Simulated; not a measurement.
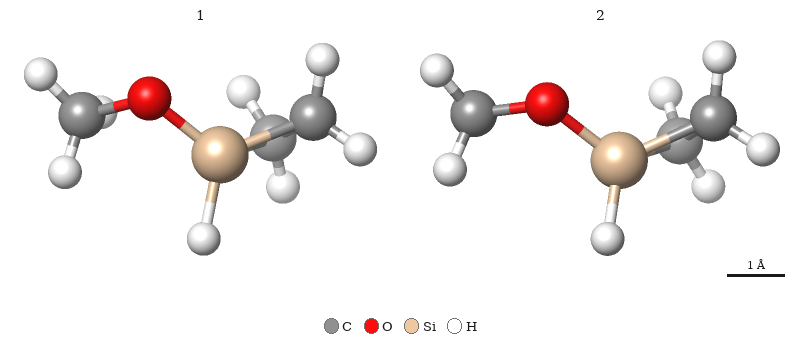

Two geometries of C3H8OSi, drawn at one scale. One is the start of a relaxation, the other its converged end. A ball-and-stick model, seen from a free direction.

Theory: RKS r2SCAN/def2-SVP. Set-up: no spin polarisation; force threshold 0.015 eV/Å; at most 40 steps.

Q: Which of the two is the end point?

A: Structure 2 is the relaxed one. The run was meant to prepare an end point of a later path (torsion) calculation, from a guessed geometry; whether the relaxed structure still is that end point isn't judged here. Over 7 accepted moves (8 points after the start) the energy falls by 0.873 eV. The largest force component goes from 3.1 to 0.013 eV/Å. The line search rejected the trial step at point 5 of the run, counted from 0. The atom that moves furthest after the best rigid fit is an H atom (0.50 Å). By element the largest moves are H 0.50 Å, Si 0.30 Å, O 0.20 Å, C 0.15 Å. Some distances before and after: C–C 1.461 → 1.570 Å, C–Si 1.935 → 1.849 Å, C–H 1.027 → 1.097 Å, C–H 1.046 → 1.101 Å. Among the angles between lasting bonds that change: C–Si–H 105.5° → 120.4°, Si–C–H 106.9° → 119.4°, O–C–H 103.3° → 111.8°.

The r2SCAN/def2-SVP relaxation behind this (13 atoms in its input) took 33 s of wall time on 2 threads of Arm Neoverse V2, with a peak memory of 0.17 GiB. The command was `dft run input.yaml --threads 2 --pin off --max-ram 3072MiB --backend cpu --events-out ev --progress --plain --runs-dir out`. The host was shared, so the time is rough. The program was a development build.
